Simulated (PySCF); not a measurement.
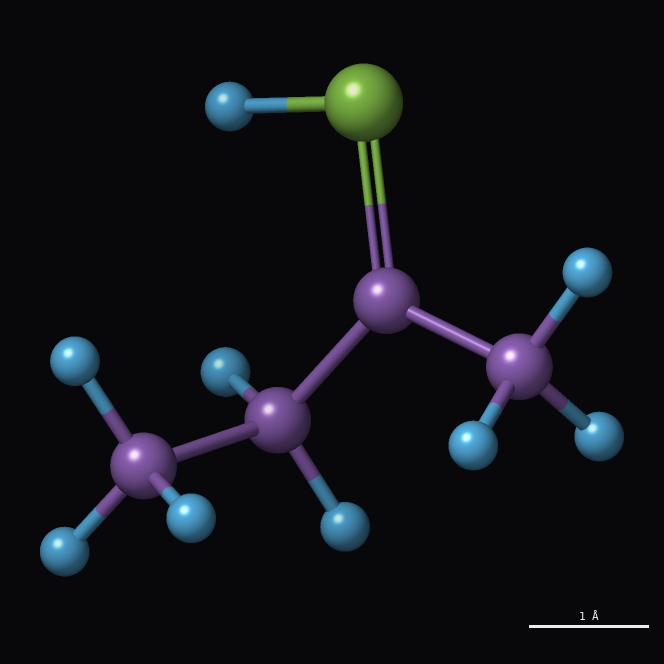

Ball-and-stick drawing of a structure. Double and triple bonds are drawn as two and three sticks. Colours: carbon purple, phosphorus green, hydrogen blue.

The computed structure is the end point of a GFN2-xTB optimisation. No frequency run is at hand to confirm it as a minimum.

Question: Which formula does it have?

Answer: C₄H₉P, 14 atoms: 4 carbon, 9 hydrogen and 1 phosphorus.

Question: Which point group does it belong to?

Answer: C1.

Question: How many bonds of each kind are drawn?

Answer: 8 C–H, 3 C–C, 1 P–H, 1 C–P.

Question: Give a SMILES string for it.

Answer: [H]/P=C(/C)CC

Question: Does it have rings?

Answer: It has no ring.

More results for the same structure follow; atom numbers are the same in all pictures, views and colours differ.

Shape

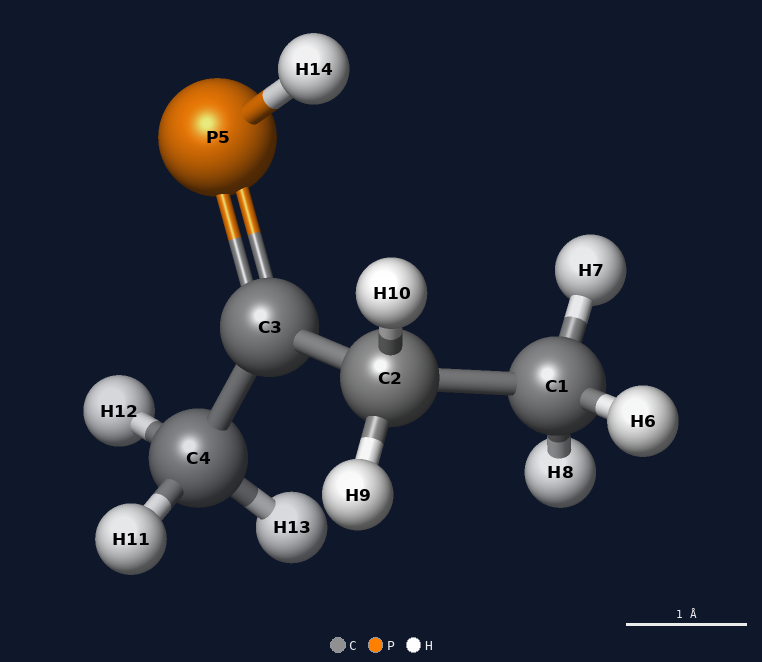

No frequency run is at hand to confirm it as a minimum.

What are the angles C1–C2–C3, C1–C2–H9, C2–C1–H6, C2–C1–H7, C2–C1–H8, C2–C3–P5, C3–C2–H10, C3–C4–H11, C3–C4–H12, C3–C4–H13, C3–P5–H14, C4–C3–P5?

| angle | degrees |
| --- | --- |
| C1–C2–C3 | 110.9 |
| C1–C2–H9 | 109.1 |
| C2–C1–H6 | 110.3 |
| C2–C1–H7 | 110.2 |
| C2–C1–H8 | 110.7 |
| C2–C3–P5 | 124.4 |
| C3–C2–H10 | 110.3 |
| C3–C4–H11 | 110.2 |
| C3–C4–H12 | 111.2 |
| C3–C4–H13 | 110.5 |
| C3–P5–H14 | 96.5 |
| C4–C3–P5 | 119.6 |

Dipole moment

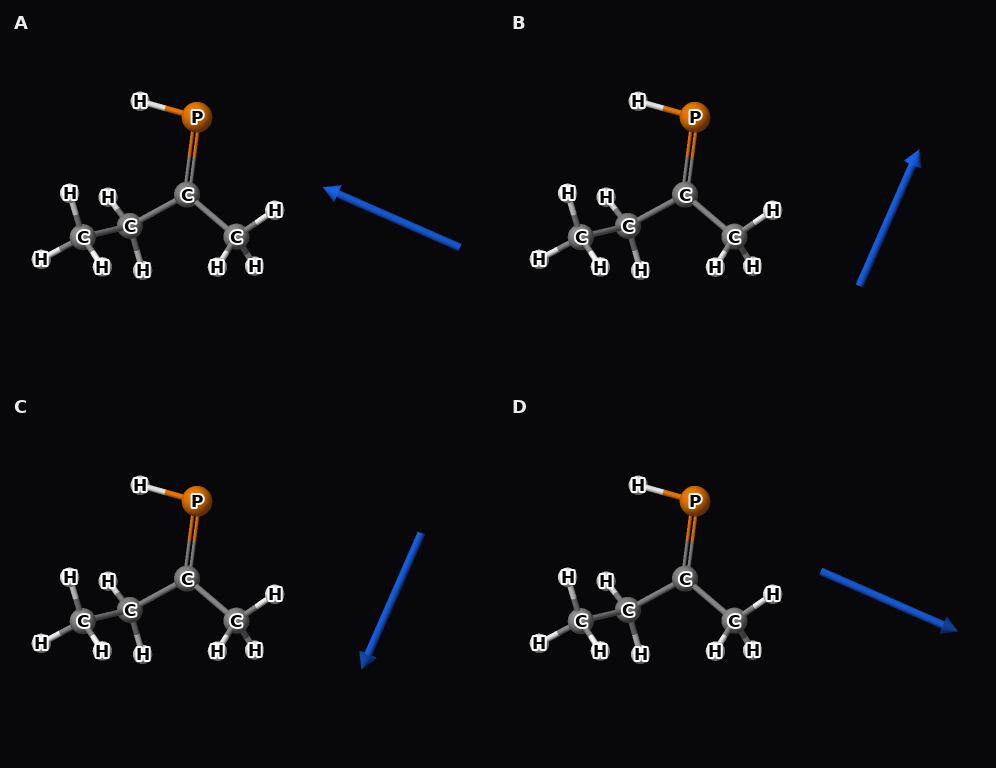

The same molecule four times, each with an arrow. No frequency run is at hand to confirm it as a minimum. Method: CAM-B3LYP/def2-SVPD, gas phase (PySCF 2.14.0).

Question: Which arrow points along the dipole moment, from the negative to the positive end?

Answer: C. The dipole moment is 1.85 D.

Excitation

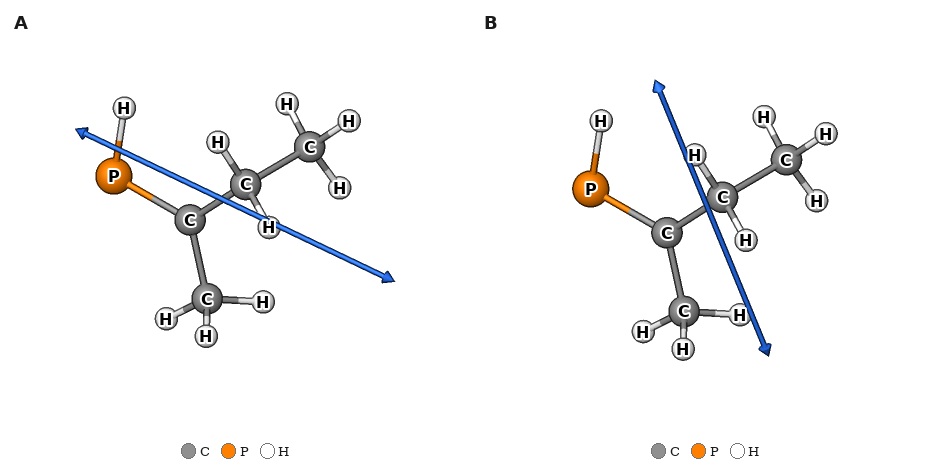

The double arrows show the directions of two transition dipoles from the ground state (lengths mean nothing). No frequency run is at hand to confirm it as a minimum. Method: TDDFT CAM-B3LYP/def2-SVPD, vertical, gas phase, core orbitals frozen in the response (PySCF 2.14.0).

Question: One belongs to singlet state 2 and one to singlet state 7. Which is which?

Answer: A: state 2, 5.23 eV (237 nm), oscillator strength 0.27, mainly HOMO → LUMO (weight 0.92).
B: state 7, 7.43 eV (167 nm), oscillator strength 0.038, of mixed character, with the largest part HOMO−1 → LUMO+1 (weight 0.42).

Polarisability

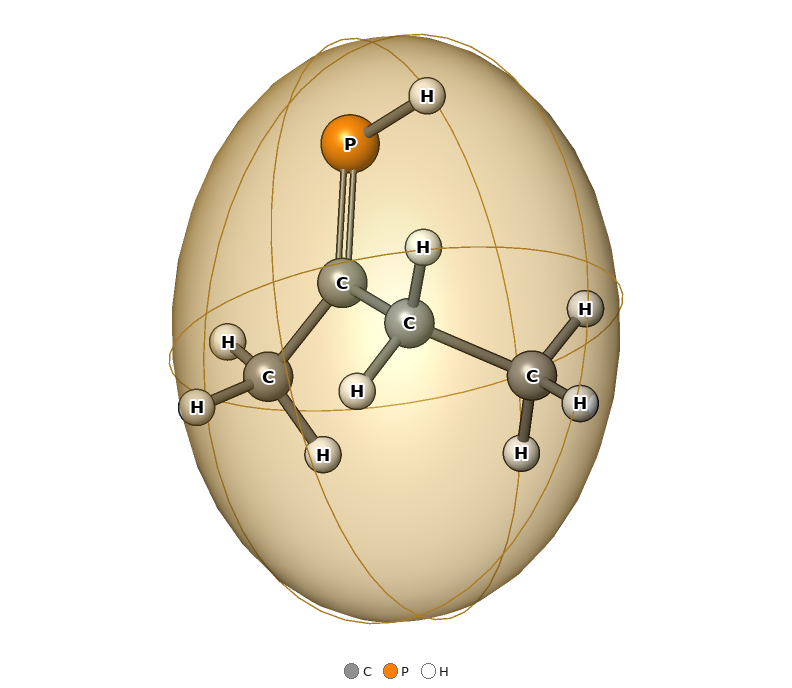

The ellipsoid shows the static dipole polarisability: its half-axes are proportional to the principal values. No frequency run is at hand to confirm it as a minimum. Method: CAM-B3LYP/def2-SVPD (PySCF 2.14.0).

Question: How large and how anisotropic is the polarisability?

Answer: Principal values 61.0, 74.7, 94.5 bohr³; mean 76.7 bohr³ (11.37 Å³); anisotropy 29.2 bohr³, so the longest axis is 1.55 times the shortest.

The geometry is semi-empirical. Around P such bond lengths and angles can be off by a tenth of an ångström or more and by several degrees, and values that hang on the shape move with them.

Run time: the TDDFT CAM-B3LYP/def2-SVPD run behind this (14 atoms in its input) took 18 s (wall time) on one thread of Arm Neoverse V2, with a peak memory of 0.76 GiB. The host was shared, so the time is rough.
